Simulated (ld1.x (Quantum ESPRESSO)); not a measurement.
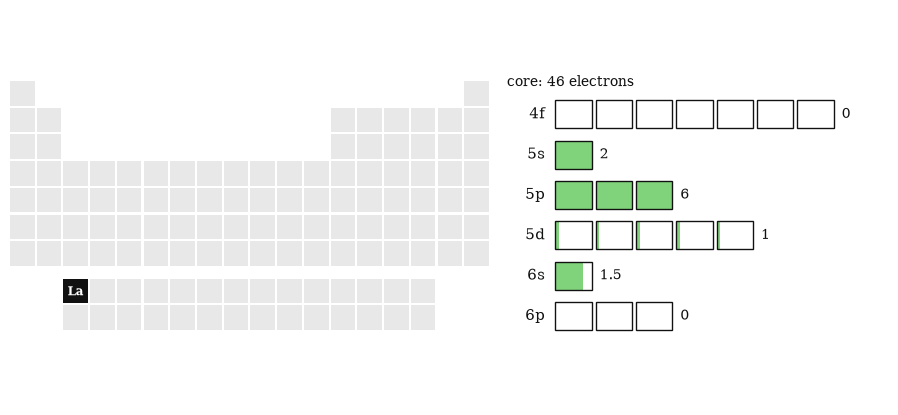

**Figure 1.** Left, the place of lanthanum in the periodic table; right, the valence shells of the reference configuration: a box for each of the 2l + 1 orbitals, shaded by the share of the shell that is filled, with the electron count at the right.

# Pseudopotential generation for La (part 1 of 2)

System: lanthanum (La, Z = 57), core [Kr] 4d10, reference valence 4f0 5s2 5p6 5d1 6s1.5 6p0 (an ion of charge +0.5), valence charge 11.
Method: RRKJ potential, revPBE, scalar-relativistic, made with ld1.x (Quantum ESPRESSO) 7.5.

## Input
```
 &input
   title='La', zed=57., rel=1, dft='REVPBE', iswitch=3,
   config='[Xe] 4f0 5d1 6s1.5 6p0',
   nld=4, rlderiv=3.55, eminld=-5.0, emaxld=5.0, deld=0.02
 /
 &inputp
   pseudotype=2, tm=.false., rho0=0.02, lloc=3,
   nlcc=.false.,
   file_pseudopw='La.UPF', file_wfcaegen='ae.wfc', file_wfcncgen='nc.wfc', file_beta='beta', file_chi='chi'
 /
4
5S  1  0   2.00   0.00  2.00  2.00  0.0
5P  2  1   6.00   0.00  2.15  2.15  0.0
5D  3  2   1.00   0.00  3.25  3.25  0.0
4F  4  3   0.00   0.00  1.00  1.00  0.0
 &test
   configts(1)='4f0 5s2 5p6 5d1 6s1.5 6p0'
 /
```

## Input of the test run
```
 &input
   title='La', zed=57., rel=1, dft='REVPBE', iswitch=2,
   config='[Xe] 4f0 5d1 6s1.5 6p0'
 /
 &test
   file_pseudo='La.UPF', nconf=8,
   configts(1)='4f0 5s2 5p6 5d1 6s1.5 6p0',
   configts(2)='4f0 5s2 5p6 5d1 6s2 6p0',
   configts(3)='4f0 5s2 5p6 5d1 6s1 6p0',
   configts(4)='4f0 5s2 5p6 5d1 6s0 6p0',
   configts(5)='4f0 5s2 5p6 5d1 6s0 6p1',
   configts(6)='4f1 5s2 5p6 5d0 6s1 6p0',
   configts(7)='4f0 5s2 5p6 5d1 6s0 6p2',
   configts(8)='4f0 5s2 5p6 5d0 6s0 6p0'
 /
```

Launched with:
```bash
ld1.x < La.in > La.out
```

## The program's output
```
     Program LD1 v.7.5
     --------------------------- All-electron run ----------------------------

     La
     scalar relativistic calculation

     atomic number is 57.00
     dft =REVPBE   lsd =0 sic =0 latt =0  beta=0.20 tr2=1.0E-14
     Exchange-correlation= REVPBE
                           (   1   4   4   4   0   0   0)
     mesh =1253 r(mesh) = 100.17801 a.u. xmin = -7.00 dx = 0.01250
     1 Ry =  13.60569312 eV, c = 137.03599908

     n l     nl                  e(Ry)          e(Ha)          e(eV)
     1 0     1S 1( 2.00)     -2848.5619     -1424.2809    -38756.6586
     2 0     2S 1( 2.00)      -453.6358      -226.8179     -6172.0293
     2 1     2P 1( 6.00)      -406.5511      -203.2755     -5531.4091
     3 0     3S 1( 2.00)       -97.1910       -48.5955     -1322.3509
     3 1     3P 1( 6.00)       -82.1594       -41.0797     -1117.8360
     4 0     4S 1( 2.00)       -19.7927        -9.8964      -269.2935
     4 1     4P 1( 6.00)       -14.9058        -7.4529      -202.8037
     3 2     3D 1(10.00)       -60.5821       -30.2910      -824.2610
     5 0     5S 1( 2.00)        -3.0630        -1.5315       -41.6749
     5 1     5P 1( 6.00)        -1.8493        -0.9247       -25.1613
     4 2     4D 1(10.00)        -7.8366        -3.9183      -106.6225
     4 3     4F 1( 0.00)        -0.5202        -0.2601        -7.0779
     5 2     5D 1( 1.00)        -0.4153        -0.2076        -5.6502
     6 0     6S 1( 1.50)        -0.4320        -0.2160        -5.8772
     6 1     6P 1( 0.00)        -0.2402        -0.1201        -3.2686

     final scf error:  8.9E-15 reached in  23 iterations

     Etot =  -16986.931354 Ry,   -8493.465677 Ha, -231118.975106 eV

     Ekin =   17969.160610 Ry,    8984.580305 Ha,  244482.884936 eV
     Encl =  -41097.661941 Ry,  -20548.830971 Ha, -559162.176445 eV
     Eh   =    6548.155252 Ry,    3274.077626 Ha,   89092.190883 eV
     Exc  =    -406.585275 Ry,    -203.292637 Ha,   -5531.874480 eV

     normalization and overlap integrals

     s(1S/1S) =  1.000000  <r> =   0.0251  <r2> =    0.0009  r(max) =   0.0161
     s(2S/2S) =  1.000000  <r> =   0.1074  <r2> =    0.0136  r(max) =   0.0914
     s(2P/2P) =  1.000000  <r> =   0.0942  <r2> =    0.0108  r(max) =   0.0729
     s(3S/3S) =  1.000000  <r> =   0.2851  <r2> =    0.0929  r(max) =   0.2610
     s(3P/3P) =  1.000000  <r> =   0.2832  <r2> =    0.0929  r(max) =   0.2546
     s(4S/4S) =  1.000000  <r> =   0.6542  <r2> =    0.4826  r(max) =   0.6108
     s(4P/4P) =  1.000000  <r> =   0.6930  <r2> =    0.5458  r(max) =   0.6341
     s(3D/3D) =  1.000000  <r> =   0.2599  <r2> =    0.0797  r(max) =   0.2111
     s(5S/5S) =  1.000000  <r> =   1.5575  <r2> =    2.7230  r(max) =   1.4112
     s(5P/5P) =  1.000000  <r> =   1.8015  <r2> =    3.6735  r(max) =   1.5792
     s(4D/4D) =  1.000000  <r> =   0.7674  <r2> =    0.6828  r(max) =   0.6750
     s(4F/4F) =  1.000000  <r> =   1.1757  <r2> =    1.8473  r(max) =   0.7460
     s(5D/5D) =  1.000000  <r> =   2.8696  <r2> =    9.7880  r(max) =   2.1857
     s(6S/6S) =  1.000000  <r> =   4.2403  <r2> =   20.2323  r(max) =   3.7414
     s(6P/6P) =  1.000000  <r> =   5.4829  <r2> =   34.0056  r(max) =   4.6854

     ------------------------ End of All-electron run ------------------------

     --------------------- Generating NC pseudopotential ---------------------

      Generating local pot.: lloc=3, matching radius rcloc =   1.0000

      Wfc   5S  rcut= 1.978  Estimated cut-off energy=       13.20 Ry
      Using 4 Bessel functions for this wfc, rho(0) = 0.020
      This function has    0 nodes for 0 < r <    1.978

      Wfc   5P  rcut= 2.132  Estimated cut-off energy=       39.54 Ry
      This function has    0 nodes for 0 < r <    2.132

      Wfc   5D  rcut= 3.261  Estimated cut-off energy=       22.01 Ry
      This function has    0 nodes for 0 < r <    3.261

     ------------------- End of pseudopotential generation -------------------

     --------------------------- All-electron run ----------------------------

     La
     scalar relativistic calculation

     atomic number is 57.00
     dft =REVPBE   lsd =0 sic =0 latt =0  beta=0.20 tr2=1.0E-14
     Exchange-correlation= REVPBE
                           (   1   4   4   4   0   0   0)
     mesh =1253 r(mesh) = 100.17801 a.u. xmin = -7.00 dx = 0.01250
     1 Ry =  13.60569312 eV, c = 137.03599908

     n l     nl                  e(Ry)          e(Ha)          e(eV)
     1 0     1S 1( 2.00)     -2848.5619     -1424.2809    -38756.6586
     2 0     2S 1( 2.00)      -453.6358      -226.8179     -6172.0293
     2 1     2P 1( 6.00)      -406.5511      -203.2755     -5531.4091
     3 0     3S 1( 2.00)       -97.1910       -48.5955     -1322.3509
     3 1     3P 1( 6.00)       -82.1594       -41.0797     -1117.8360
     4 0     4S 1( 2.00)       -19.7927        -9.8964      -269.2935
     4 1     4P 1( 6.00)       -14.9058        -7.4529      -202.8037
     3 2     3D 1(10.00)       -60.5821       -30.2910      -824.2610
     5 0     5S 1( 2.00)        -3.0630        -1.5315       -41.6749
     5 1     5P 1( 6.00)        -1.8493        -0.9247       -25.1613
     4 2     4D 1(10.00)        -7.8366        -3.9183      -106.6225
     4 3     4F 1( 0.00)        -0.5202        -0.2601        -7.0779
     5 2     5D 1( 1.00)        -0.4153        -0.2076        -5.6502
     6 0     6S 1( 1.50)        -0.4320        -0.2160        -5.8772
     6 1     6P 1( 0.00)        -0.2402        -0.1201        -3.2686

     final scf error:  8.9E-15 reached in  23 iterations

     Etot =  -16986.931354 Ry,   -8493.465677 Ha, -231118.975106 eV

     Ekin =   17969.160610 Ry,    8984.580305 Ha,  244482.884936 eV
     Encl =  -41097.661941 Ry,  -20548.830971 Ha, -559162.176445 eV
     Eh   =    6548.155252 Ry,    3274.077626 Ha,   89092.190883 eV
     Exc  =    -406.585275 Ry,    -203.292637 Ha,   -5531.874480 eV

     normalization and overlap integrals

     s(1S/1S) =  1.000000  <r> =   0.0251  <r2> =    0.0009  r(max) =   0.0161
     s(2S/2S) =  1.000000  <r> =   0.1074  <r2> =    0.0136  r(max) =   0.0914
     s(2P/2P) =  1.000000  <r> =   0.0942  <r2> =    0.0108  r(max) =   0.0729
     s(3S/3S) =  1.000000  <r> =   0.2851  <r2> =    0.0929  r(max) =   0.2610
     s(3P/3P) =  1.000000  <r> =   0.2832  <r2> =    0.0929  r(max) =   0.2546
     s(4S/4S) =  1.000000  <r> =   0.6542  <r2> =    0.4826  r(max) =   0.6108
     s(4P/4P) =  1.000000  <r> =   0.6930  <r2> =    0.5458  r(max) =   0.6341
     s(3D/3D) =  1.000000  <r> =   0.2599  <r2> =    0.0797  r(max) =   0.2111
     s(5S/5S) =  1.000000  <r> =   1.5575  <r2> =    2.7230  r(max) =   1.4112
     s(5P/5P) =  1.000000  <r> =   1.8015  <r2> =    3.6735  r(max) =   1.5792
     s(4D/4D) =  1.000000  <r> =   0.7674  <r2> =    0.6828  r(max) =   0.6750
     s(4F/4F) =  1.000000  <r> =   1.1757  <r2> =    1.8473  r(max) =   0.7460
     s(5D/5D) =  1.000000  <r> =   2.8696  <r2> =    9.7880  r(max) =   2.1857
     s(6S/6S) =  1.000000  <r> =   4.2403  <r2> =   20.2323  r(max) =   3.7414
     s(6P/6P) =  1.000000  <r> =   5.4829  <r2> =   34.0056  r(max) =   4.6854

     ------------------------ End of All-electron run ------------------------

     Computing logarithmic derivative in   3.53679
     Message from routine compute phi:
     negative determinant

      ld=  -0.212047 f2ae  0.082763 faenor  0.619845

       Warning: n=3, l=1 expected 1 nodes, found 2
       Setting wfc to zero for this iteration
       (This warning will only be printed once per wavefunction)

     Computing logarithmic derivative in   3.53679
     Computing the partial wave expansion
     R is outside the sphere for l=    0 j= 0.00
     R is outside the sphere for l=    1 j= 0.00
     R is outside the sphere for l=    2 j= 0.00
       no projector for channel:   3

     ---------------------- Testing the pseudopotential ----------------------

     La
     scalar relativistic calculation

     atomic number is 57.00   valence charge is 11.00
     dft =REVPBE   lsd =0 sic =0 latt =0  beta=0.20 tr2=1.0E-14
     mesh =1253 r(mesh) = 100.17801 xmin = -7.00 dx = 0.01250

     n l     nl             e AE (Ry)        e PS (Ry)    De AE-PS (Ry)
     4 3     4F   1( 0.00)       -0.52021       -0.52002       -0.00019
     1 0     5S   1( 2.00)       -3.06305       -3.06305        0.00000
     2 1     5P   1( 6.00)       -1.84932       -1.84932        0.00000
     3 2     5D   1( 1.00)       -0.41528       -0.41528        0.00000
     2 0     6S   1( 1.50)       -0.43196       -0.43010       -0.00186
     3 1     6P   1( 0.00)       -0.24024       -0.24024        0.00000

     eps = 3.8E-15  iter =  4

     Etot =  -16986.931354 Ry,   -8493.465677 Ha, -231118.975106 eV
     Etotps =   -62.681578 Ry,     -31.340789 Ha,    -852.826316 eV

     Ekin =      15.461177 Ry,       7.730589 Ha,     210.360036 eV
     Encl =    -133.600327 Ry,     -66.800164 Ha,   -1817.725052 eV
     Ehrt =      46.740954 Ry,      23.370477 Ha,     635.943079 eV
     Ecxc =      -8.081298 Ry,      -4.040649 Ha,    -109.951655 eV
     Epseu=      16.797915 Ry,       8.398957 Ha,     228.547276 eV

     ---------------------- End of pseudopotential test ----------------------
```

## Output of the test run (extracts)
```
     ---------------------- Testing the pseudopotential ----------------------

     La
     scalar relativistic calculation

     atomic number is 57.00   valence charge is 11.00
     dft =REVPBE   lsd =0 sic =0 latt =0  beta=0.20 tr2=1.0E-14
     mesh =1253 r(mesh) = 100.17801 xmin = -7.00 dx = 0.01250

     n l     nl             e AE (Ry)        e PS (Ry)    De AE-PS (Ry)
     4 3     4F   1( 0.00)       -0.52021       -0.52002       -0.00019
     1 0     5S   1( 2.00)       -3.06305       -3.06305        0.00000
     2 1     5P   1( 6.00)       -1.84932       -1.84932        0.00000
     3 2     5D   1( 1.00)       -0.41528       -0.41528        0.00000
     2 0     6S   1( 1.50)       -0.43196       -0.43010       -0.00186
     3 1     6P   1( 0.00)       -0.24024       -0.24024        0.00000

     eps = 3.0E-15  iter = 28

     Etot =  -16986.931354 Ry,   -8493.465677 Ha, -231118.975107 eV
     Etotps =   -62.681578 Ry,     -31.340789 Ha,    -852.826315 eV

     Ekin =      15.461177 Ry,       7.730589 Ha,     210.360036 eV
     Encl =    -133.600327 Ry,     -66.800163 Ha,   -1817.725050 eV
     Ehrt =      46.740954 Ry,      23.370477 Ha,     635.943078 eV
     Ecxc =      -8.081298 Ry,      -4.040649 Ha,    -109.951655 eV
     Epseu=      16.797915 Ry,       8.398957 Ha,     228.547276 eV

     ---------------------- End of pseudopotential test ----------------------

     ---------------------- Testing the pseudopotential ----------------------

     La
     scalar relativistic calculation

     atomic number is 57.00   valence charge is 11.00
     dft =REVPBE   lsd =0 sic =0 latt =0  beta=0.20 tr2=1.0E-14
     mesh =1253 r(mesh) = 100.17801 xmin = -7.00 dx = 0.01250

     n l     nl             e AE (Ry)        e PS (Ry)    De AE-PS (Ry)
     4 3     4F   1( 0.00)       -0.31710       -0.31678       -0.00032
     1 0     5S   1( 2.00)       -2.85985       -2.86023        0.00038
     2 1     5P   1( 6.00)       -1.64629       -1.64676        0.00047
     3 2     5D   1( 1.00)       -0.22480       -0.22517        0.00037
     2 0     6S   1( 2.00)       -0.26737       -0.26598       -0.00138
     3 1     6P   1( 0.00)       -0.09835       -0.09835        0.00000

     eps = 1.4E-15  iter = 30

     Etot =  -16987.105739 Ry,   -8493.552870 Ha, -231121.347738 eV
     Etotps =   -62.855183 Ry,     -31.427591 Ha,    -855.188329 eV
     dEtot_ae =      -0.174385 Ry
     dEtot_ps =      -0.173605 Ry,   Delta E=      -0.000780 Ry

     Ekin =      15.511706 Ry,       7.755853 Ha,     211.047514 eV
     Encl =    -135.886019 Ry,     -67.943010 Ha,   -1848.823481 eV
     Ehrt =      48.881370 Ry,      24.440685 Ha,     665.064920 eV
     Ecxc =      -8.211305 Ry,      -4.105652 Ha,    -111.720492 eV
     Epseu=      16.849065 Ry,       8.424533 Ha,     229.243209 eV

     ---------------------- End of pseudopotential test ----------------------

     ---------------------- Testing the pseudopotential ----------------------

     La
     scalar relativistic calculation

     atomic number is 57.00   valence charge is 11.00
     dft =REVPBE   lsd =0 sic =0 latt =0  beta=0.20 tr2=1.0E-14
     mesh =1253 r(mesh) = 100.17801 xmin = -7.00 dx = 0.01250

     n l     nl             e AE (Ry)        e PS (Ry)    De AE-PS (Ry)
     4 3     4F   1( 0.00)       -0.74290       -0.74296        0.00006
     1 0     5S   1( 2.00)       -3.28563       -3.28522       -0.00042
     2 1     5P   1( 6.00)       -2.07112       -2.07061       -0.00051
     3 2     5D   1( 1.00)       -0.62111       -0.62067       -0.00043
     2 0     6S   1( 1.00)       -0.60545       -0.60301       -0.00245
     3 1     6P   1( 0.00)       -0.39218       -0.39218        0.00000

     eps = 4.9E-15  iter = 27

     Etot =  -16986.672385 Ry,   -8493.336193 Ha, -231115.451655 eV
     Etotps =   -62.423631 Ry,     -31.211815 Ha,    -849.316763 eV
     dEtot_ae =       0.258969 Ry
     dEtot_ps =       0.257947 Ry,   Delta E=       0.001022 Ry

     Ekin =      15.369094 Ry,       7.684547 Ha,     209.107176 eV
     Encl =    -131.076240 Ry,     -65.538120 Ha,   -1783.383101 eV
     Ehrt =      44.502845 Ry,      22.251422 Ha,     605.492048 eV
     Ecxc =      -7.946261 Ry,      -3.973131 Ha,    -108.114389 eV
     Epseu=      16.726932 Ry,       8.363466 Ha,     227.581502 eV

     ---------------------- End of pseudopotential test ----------------------

     ---------------------- Testing the pseudopotential ----------------------

     La
     scalar relativistic calculation

     atomic number is 57.00   valence charge is 11.00
     dft =REVPBE   lsd =0 sic =0 latt =0  beta=0.20 tr2=1.0E-14
     mesh =1253 r(mesh) = 100.17801 xmin = -7.00 dx = 0.01250

     n l     nl             e AE (Ry)        e PS (Ry)    De AE-PS (Ry)
     4 3     4F   1( 0.00)       -1.24161       -1.24248        0.00087
     1 0     5S   1( 2.00)       -3.78299       -3.78140       -0.00159
     2 1     5P   1( 6.00)       -2.56393       -2.56210       -0.00183
     3 2     5D   1( 1.00)       -1.07528       -1.07358       -0.00170
     2 0     6S   1( 0.00)       -0.98739       -0.98326       -0.00413
     3 1     6P   1( 0.00)       -0.73173       -0.73173        0.00000

     eps = 6.3E-15  iter = 29

     Etot =  -16985.881512 Ry,   -8492.940756 Ha, -231104.691281 eV
     Etotps =   -61.635892 Ry,     -30.817946 Ha,    -838.599026 eV
     dEtot_ae =       1.049842 Ry
     dEtot_ps =       1.045686 Ry,   Delta E=       0.004155 Ry

     Ekin =      15.035671 Ry,       7.517836 Ha,     204.570729 eV
     Encl =    -125.363475 Ry,     -62.681737 Ha,   -1705.656966 eV
     Ehrt =      39.841581 Ry,      19.920790 Ha,     542.072322 eV
     Ecxc =      -7.671825 Ry,      -3.835912 Ha,    -104.380495 eV
     Epseu=      16.522156 Ry,       8.261078 Ha,     224.795383 eV

     ---------------------- End of pseudopotential test ----------------------

     ---------------------- Testing the pseudopotential ----------------------

     La
     scalar relativistic calculation

     atomic number is 57.00   valence charge is 11.00
     dft =REVPBE   lsd =0 sic =0 latt =0  beta=0.20 tr2=1.0E-14
     mesh =1253 r(mesh) = 100.17801 xmin = -7.00 dx = 0.01250

     n l     nl             e AE (Ry)        e PS (Ry)    De AE-PS (Ry)
     4 3     4F   1( 0.00)       -0.82086       -1.06712        0.24626  !
     1 0     5S   1( 2.00)       -3.36423       -3.78140        0.41717  !
     2 1     5P   1( 6.00)       -2.14744       -2.56210        0.41465  !
     3 2     5D   1( 1.00)       -0.68043       -1.07358        0.39315  !
     2 0     6S   1( 0.00)       -0.64682       -0.42835       -0.21848  !
     3 1     6P   1( 1.00)       -0.43258       -0.43258        0.00000

     eps = 3.9E-15  iter = 36

     Etot =  -16986.458066 Ry,   -8493.229033 Ha, -231112.535699 eV
     Etotps =   -62.068470 Ry,     -31.034235 Ha,    -844.484558 eV
     dEtot_ae =       0.473288 Ry
     dEtot_ps =       0.613108 Ry,   Delta E=      -0.139820 Ry

     Ekin =      14.603093 Ry,       7.301546 Ha,     198.685199 eV
     Encl =    -125.363475 Ry,     -62.681738 Ha,   -1705.656971 eV
     Ehrt =      39.841581 Ry,      19.920790 Ha,     542.072324 eV
     Ecxc =      -7.671825 Ry,      -3.835912 Ha,    -104.380495 eV
     Epseu=      16.522156 Ry,       8.261078 Ha,     224.795384 eV

     ---------------------- End of pseudopotential test ----------------------

     ---------------------- Testing the pseudopotential ----------------------

     La
     scalar relativistic calculation

     atomic number is 57.00   valence charge is 11.00
     dft =REVPBE   lsd =0 sic =0 latt =0  beta=0.20 tr2=1.0E-14
     mesh =1253 r(mesh) = 100.17801 xmin = -7.00 dx = 0.01250

     n l     nl             e AE (Ry)        e PS (Ry)    De AE-PS (Ry)
     4 3     4F   1( 1.00)       -0.38375       -0.48766        0.10391  !
     1 0     5S   1( 2.00)       -3.04813       -3.02719       -0.02094  !
     2 1     5P   1( 6.00)       -1.88081       -1.86623       -0.01458  !
     3 2     5D   1( 0.00)       -0.53011       -0.52801       -0.00211
     2 0     6S   1( 1.00)       -0.56557       -0.55923       -0.00634  !
     3 1     6P   1( 0.00)       -0.37014       -0.37014        0.00000

     eps = 1.7E-15  iter = 20

     Etot =  -16986.653681 Ry,   -8493.326841 Ha, -231115.197171 eV
     Etotps =   -62.506600 Ry,     -31.253300 Ha,    -850.445624 eV
     dEtot_ae =       0.277673 Ry
     dEtot_ps =       0.174978 Ry,   Delta E=       0.102696 Ry

     Ekin =      33.384404 Ry,      16.692202 Ha,     454.217951 eV
     Encl =    -148.727194 Ry,     -74.363597 Ha,   -2023.536562 eV
     Ehrt =      46.586678 Ry,      23.293339 Ha,     633.844041 eV
     Ecxc =      -8.173982 Ry,      -4.086991 Ha,    -111.212694 eV
     Epseu=      14.423494 Ry,       7.211747 Ha,     196.241640 eV

     ---------------------- End of pseudopotential test ----------------------
```

(Continued in part 2.) Outcome of the run: generated, with a ghost state; ld1.x warns of wrong node counts.

Timing: the run behind this took 2 s (wall time) on one thread (processor not recorded).
